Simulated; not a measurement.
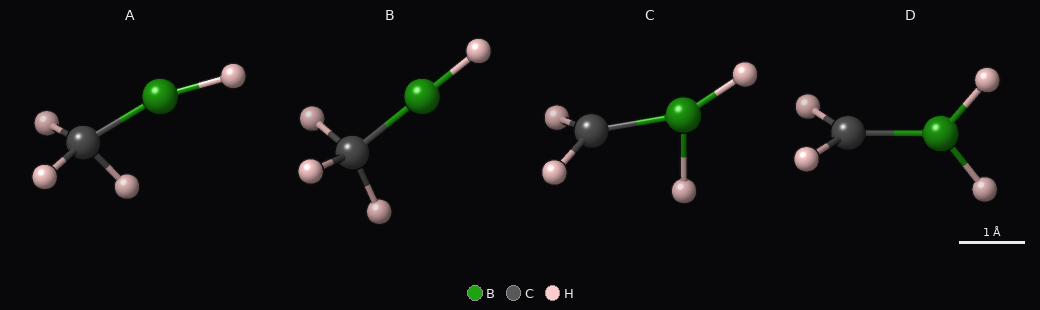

4 geometries from one relaxation of CH4B (charge +1), in shuffled order. A ball-and-stick model, seen at a tilt.

These are results of an electronic-structure code, RKS PBE0-D4/def2-TZVP, not measurements. Set-up: force threshold 0.005 eV/Å; at most 200 steps.

**Order the frames from highest to lowest energy.**

D, C, A, B. They are steps 0, 8, 11, 16, at +170.0 kJ/mol, +132.8 kJ/mol, +49.4 kJ/mol relative to the last. After 15 accepted moves (16 points after the start) the energy has fallen by 170.0 kJ/mol. The largest force component goes from 1.2 to 0.0015 eV/Å. The line search rejected the trial step at point 2 of the run. An H atom moves most after the best rigid fit: 1.38 Å. Largest moves by element: H 1.38 Å, B 0.64 Å, C 0.50 Å. Among the contacts that change: C–H 2.316 → 1.103 Å, B–H 1.175 → 2.107 Å, B–C 1.430 → 1.453 Å, C–H 1.092 → 1.103 Å. New bonds form: C–H (2.32 → 1.10 Å). Bonds break: B–H (1.17 → 2.11 Å). Among the angles between lasting bonds that change: C–B–H 127.5° → 180.0°, B–C–H 125.1° → 110.3°. Cost: 13 s on 2 threads of Arm Neoverse V1 (shared host).
